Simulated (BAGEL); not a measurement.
**PNH4 (SMILES NP), step by step**

We compute the energy (HF/x2c-SVPall), then a geometry optimisation (CASSCF(2,2)/x2c-SVPall) of PNH4. 

Program for the calculation: BAGEL 1.2.2.

6 further runs of the same task are left out: 6 that didn't finish.

### Step 1. The molecule

The species is PNH4 (6 atoms), meant as a singlet with charge 0. SMILES: `NP`. The shape comes from a force field and isn't a relaxed structure. This is one conformer, not always the lowest.

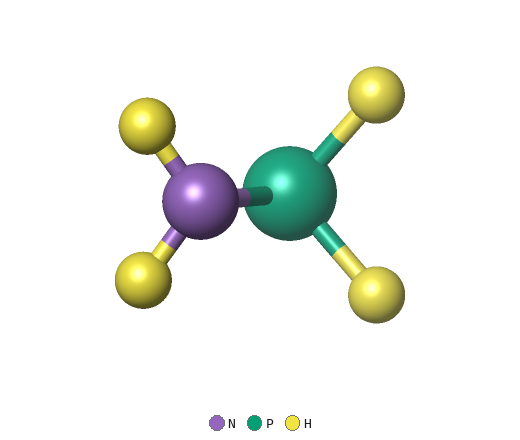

The structure, seen from a chosen angle (nitrogen purple, phosphorus teal, hydrogen yellow).

### Step 2. The energy at HF/x2c-SVPall (DKH2, density fitting with svp-jkfit) (run 1)

The input, calc.json:

```json
{ "bagel": [

{
  "title": "molecule",
  "basis": "x2c-svpall.json",
  "df_basis": "svp-jkfit",
  "angstrom": "true",
  "dkh": "true",
  "geometry": [
    { "atom": "N", "xyz": [    0.300000,   -0.818500,    0.092600 ] },
    { "atom": "P", "xyz": [   -0.575200,    0.701000,   -0.106200 ] },
    { "atom": "H", "xyz": [    0.029500,   -1.404900,   -0.710900 ] },
    { "atom": "H", "xyz": [    0.017000,   -1.258800,    0.914100 ] },
    { "atom": "H", "xyz": [    0.213100,    1.259100,   -1.163100 ] },
    { "atom": "H", "xyz": [    0.057600,    1.458100,    0.927300 ] }
  ]
},
{
  "title": "hf"
},
{
  "title": "print",
  "file": "orbitals.molden",
  "orbitals": "true"
}

]}
```

The basis set x2c-SVPall is read from a file made from the Basis Set Exchange's data (not shown).

Command:

```console
BAGEL_NUM_THREADS=1 BAGEL calc.json > calc.out
```

What it wrote:

```text
* using 1 threads per process

  ===============================================================
  ===============================================================

  *** Geometry ***

  { "atom" : "N", "xyz" : [      0.566918,     -1.546741,      0.174989 ] },
  { "atom" : "P", "xyz" : [     -1.086970,      1.324698,     -0.200689 ] },
  { "atom" : "H", "xyz" : [      0.055747,     -2.654876,     -1.343406 ] },
  { "atom" : "H", "xyz" : [      0.032125,     -2.378787,      1.727399 ] },
  { "atom" : "H", "xyz" : [      0.402701,      2.379354,     -2.197940 ] },
  { "atom" : "H", "xyz" : [      0.108848,      2.755410,      1.752343 ] },

  Number of auxiliary basis functions:      277

  Since a DF basis is specified, we compute 2- and 3-index integrals:
    o Being stored without compression. Storage requirement is 0.006 GB

  Number of basis functions:       52
  Number of electrons      :       26

    * METHOD: MOLECULE                             0.06

  *** RHF ***

  === Nuclear Repulsion ===
    61.2757530342

      * DIIS with orbital gradients will be used.

  === RHF iteration (x2c-svpall.json) ===
      0       -398.06650672          0.02324163           0.01
      1       -398.14491028          0.01376174           0.01
      2       -398.17666079          0.00171672           0.01
      3       -398.17766934          0.00025884           0.01
      4       -398.17770144          0.00006851           0.01
      5       -398.17770465          0.00001801           0.01
      6       -398.17770489          0.00000503           0.01
      7       -398.17770491          0.00000117           0.01
      8       -398.17770491          0.00000042           0.01
      9       -398.17770491          0.00000015           0.01
     10       -398.17770491          0.00000003           0.01
     11       -398.17770491          0.00000001           0.01
     12       -398.17770491          0.00000000           0.01
    * SCF iteration converged.

    * Permanent dipole moment:
           (    0.207104,     0.248991,    -0.023279) a.u.

    * METHOD: HF                                   0.20

    * METHOD: PRINT                                0.01

  ===============================================================
```

It took 0.5 s on 1 thread of Intel Xeon Platinum 8488C (Sapphire Rapids), shared host.

### Step 3. A geometry optimisation at CASSCF(2,2)/x2c-SVPall (DKH2, density fitting with svp-jkfit, 2 states averaged, root 2) (run 2)

The input, job.json:

```json
{ "bagel": [

{
  "title": "molecule",
  "basis": "x2c-svpall.json",
  "df_basis": "svp-jkfit",
  "angstrom": "true",
  "dkh": "true",
  "geometry": [
    { "atom": "N", "xyz": [    0.300000,   -0.818500,    0.092600 ] },
    { "atom": "P", "xyz": [   -0.575200,    0.701000,   -0.106200 ] },
    { "atom": "H", "xyz": [    0.029500,   -1.404900,   -0.710900 ] },
    { "atom": "H", "xyz": [    0.017000,   -1.258800,    0.914100 ] },
    { "atom": "H", "xyz": [    0.213100,    1.259100,   -1.163100 ] },
    { "atom": "H", "xyz": [    0.057600,    1.458100,    0.927300 ] }
  ]
},
{ "title": "hf" },
{
  "title": "optimize",
  "opttype": "energy",
  "target": 1,
  "redundant": "true",
  "maxiter": 40,
  "method": [
    {
      "title": "casscf",
      "nstate": 2,
      "nact": 2,
      "nclosed": 12,
      "active": [7, 18],
      "maxiter": 200,
      "natocc": "true"
    }
  ]
}

]}
```

The basis set x2c-SVPall is read from a file made from the Basis Set Exchange's data (not shown).

Command:

```console
BAGEL_NUM_THREADS=1 BAGEL job.json > job.out
```

What it wrote:

```text
* using 1 threads per process

  ===============================================================
  ===============================================================

  *** Geometry ***

  { "atom" : "N", "xyz" : [      0.566918,     -1.546741,      0.174989 ] },
  { "atom" : "P", "xyz" : [     -1.086970,      1.324698,     -0.200689 ] },
  { "atom" : "H", "xyz" : [      0.055747,     -2.654876,     -1.343406 ] },
  { "atom" : "H", "xyz" : [      0.032125,     -2.378787,      1.727399 ] },
  { "atom" : "H", "xyz" : [      0.402701,      2.379354,     -2.197940 ] },
  { "atom" : "H", "xyz" : [      0.108848,      2.755410,      1.752343 ] },

  Number of auxiliary basis functions:      277

  Since a DF basis is specified, we compute 2- and 3-index integrals:
    o Being stored without compression. Storage requirement is 0.006 GB

  Number of basis functions:       52
  Number of electrons      :       26

    * METHOD: MOLECULE                             0.06

  *** RHF ***

  === Nuclear Repulsion ===
    61.2757530342

      * DIIS with orbital gradients will be used.

  === RHF iteration (x2c-svpall.json) ===
      0       -398.06650672          0.02324163           0.01
      1       -398.14491028          0.01376174           0.01
      2       -398.17666079          0.00171672           0.01
      3       -398.17766934          0.00025884           0.01
      4       -398.17770144          0.00006851           0.01
      5       -398.17770465          0.00001801           0.01
      6       -398.17770489          0.00000503           0.01
      7       -398.17770491          0.00000117           0.01
      8       -398.17770491          0.00000042           0.01
      9       -398.17770491          0.00000015           0.01
     10       -398.17770491          0.00000003           0.01
     11       -398.17770491          0.00000001           0.01
     12       -398.17770491          0.00000000           0.01
    * SCF iteration converged.

    * Permanent dipole moment:
           (    0.207104,     0.248991,    -0.023279) a.u.

    * METHOD: HF                                   0.21

    o Connectivitiy analysis
       bond:       0     1     bond length    3.3349 bohr
       bond:       0     2     bond length    1.9480 bohr
       bond:       0     3     bond length    1.8407 bohr
       bond:       1     4     bond length    2.7056 bohr
       bond:       1     5     bond length    2.7002 bohr
      Redundant internal coordinate generated (dim = 17)
    * Use approximate Hessian for optimization
    o Connectivitiy analysis
       bond:       0     1     bond length    3.3349 bohr
       bond:       0     2     bond length    1.9480 bohr
       bond:       0     3     bond length    1.8407 bohr
       bond:       1     4     bond length    2.7056 bohr
       bond:       1     5     bond length    2.7002 bohr
      Redundant internal coordinate generated (dim = 17)
  ---------------------------
      CASSCF calculation
  ---------------------------

    ==== Active orbitals : =====
         Orbital 7
         Orbital 18
    ============================

    * nstate   :      2
    * nclosed  :     12
    * nact     :      2
    * nvirt    :     38
  === CASSCF iteration (x2c-svpall.json) ===

    * Using the second-order algorithm

      0  0      -398.17783290     1.68e-02      0.00
      0  1      -397.05296168     0.00e+00      0.00

      1  0      -398.16661724     4.49e-03      0.09
      1  1      -397.09774365     0.00e+00      0.09

      2  0      -398.15348603     7.12e-03      0.07
      2  1      -397.16268515     0.00e+00      0.07

      3  0      -398.16271588     1.94e-03      0.06
      3  1      -397.17268036     0.00e+00      0.06

      4  0      -398.16668831     9.76e-05      0.06
      4  1      -397.17007540     0.00e+00      0.06

      5  0      -398.16687635     2.65e-06      0.06
      5  1      -397.16989167     0.00e+00      0.06

      6  0      -398.16688061     5.14e-08      0.06
      6  1      -397.16988741     0.00e+00      0.06

      7  0      -398.16688069     1.14e-09      0.05
      7  1      -397.16988733     0.00e+00      0.05

    * Second-order optimization converged. *

     guess   0:   closed 1.                   open ..
     guess   1:   closed ..                   open 11

  === FCI iteration ===

      0  0      -398.16666650     1.08e-02      0.00
[... 77 further lines ...]

  === Convergence status ===

                         Maximum     Tolerance   Converged?
  * Gradient            0.155925      0.000300           No
  * Displacement        0.107036      0.001200           No
  * Energy change    -397.169887      0.000001           No

  *** Geometry optimization started ***
     iter         energy               grad rms       time

      1       -397.16988733          0.06192436        1.46
      2       -397.94030217          0.01881547        1.84
      3       -397.94383718          0.01765707        1.70
      4       -397.93395016          0.02181018        1.51
      5       -397.85417091          0.03178791        1.40
      6       -397.92909111          0.02635810        1.35
      7       -397.93313219          0.02408217        1.47
      8       -397.83401941          0.04784320        1.25
      9       -397.91496105          0.03318981        1.54
     10       -397.93386088          0.02466293        1.38
     11       -397.91495221          0.03391559        1.50
     12       -397.90459883          0.04056501        1.48
     13       -397.91758534          0.03154319        1.46
     14       -397.92979138          0.02840825        1.31
     15       -397.91780336          0.03209748        1.57
     16       -397.93341711          0.02686256        1.40
     17       -397.94890112          0.02298383        1.31
     18       -397.95795515          0.02738033        1.59
     19       -397.96265802          0.02232570        1.52
     20       -397.95947935          0.02234001        1.41
     21       -397.95999783          0.02548596        1.36
     22       -397.96508806          0.01977586        1.43
     23       -397.88795348          0.03004414        1.25
     24       -397.97052277          0.01774947        1.32
     25       -397.96982962          0.01934157        1.30
     26       -397.89662282          0.02606865        1.45
     27       -397.97511290          0.01769203        1.26
     28       -397.97629077          0.01733043        1.29
     29       -397.97644102          0.01723934        1.31
     30       -397.90068530          0.02611490        1.35
     31       -397.97361112          0.02023174        1.31
     32       -397.97447892          0.01614966        1.38
     33       -397.97206011          0.01773676        1.31
     34       -397.97069707          0.01929385        1.30
     35       -397.97118190          0.01637878        1.42
     36       -397.96701631          0.01802598        1.48
     37       -397.96869291          0.01689339        1.48
     38       -397.95961385          0.02290626        1.33
     39       -397.96985886          0.01573582        1.43

  *** Geometry ***

  { "atom" : "N", "xyz" : [      0.539739,     -1.496072,      0.168422 ] },
  { "atom" : "P", "xyz" : [     -1.068691,      1.289538,     -0.196150 ] },
  { "atom" : "H", "xyz" : [     -0.072977,     -2.952849,     -0.899011 ] },
  { "atom" : "H", "xyz" : [      1.043085,     -2.130855,      1.896320 ] },
  { "atom" : "H", "xyz" : [     -1.208776,      2.651701,     -2.580773 ] },
  { "atom" : "H", "xyz" : [      0.754143,      2.705823,      1.499747 ] },

    * METHOD: OPTIMIZE                            55.25

  ===============================================================
```

Run time: 56 s. Hardware: 1 thread of Intel Xeon Platinum 8488C (Sapphire Rapids), shared host.

The iterations ended before the threshold was met.

### Step 4. Outcome

| quantity | value |
| --- | --- |
| run 1, HF/x2c-SVPall: total energy | -398.17770 Eh |
| run 1, HF/x2c-SVPall: dipole moment | 0.83 D |
| run 1, HF/x2c-SVPall: HOMO energy | -9.08 eV |
| run 1, HF/x2c-SVPall: LUMO energy | 4.10 eV |
| run 1, HF/x2c-SVPall: HOMO–LUMO gap | 13.18 eV |
| run 2, CASSCF(2,2)/x2c-SVPall | no result (not converged) |

1 of the 2 runs did not end normally.
